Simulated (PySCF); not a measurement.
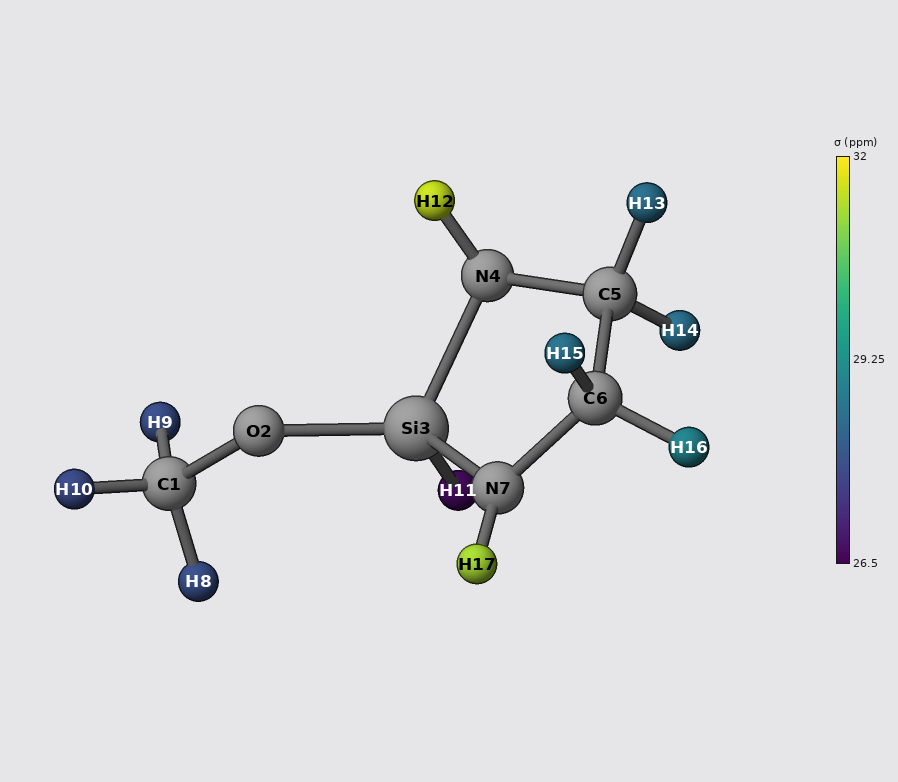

Atoms are coloured by their isotropic NMR shieldings (H only, the others grey). Geometry: an image of a reaction path computed with GFN2-xTB, not a minimum. Properties computed with GIAO PBE0/pcSseg-1 NMR shielding, non-relativistic, gas phase (PySCF 2.14.0).

List the isotropic NMR shieldings of the H atoms.

```json
{"atom": "H8", "σ (ppm)": "27.87"}
{"atom": "H9", "σ (ppm)": "27.84"}
{"atom": "H10", "σ (ppm)": "27.78"}
{"atom": "H11", "σ (ppm)": "26.66"}
{"atom": "H12", "σ (ppm)": "31.53"}
{"atom": "H13", "σ (ppm)": "28.54"}
{"atom": "H14", "σ (ppm)": "28.53"}
{"atom": "H15", "σ (ppm)": "28.59"}
{"atom": "H16", "σ (ppm)": "28.98"}
{"atom": "H17", "σ (ppm)": "31.27"}
```

Time and hardware: the PBE0/pcSseg-1 NMR shielding run behind this (17 atoms in its input) took 19 s (wall time) on one thread of Arm Neoverse V1, with a peak memory of 0.82 GiB. The host was shared, so the time is rough.
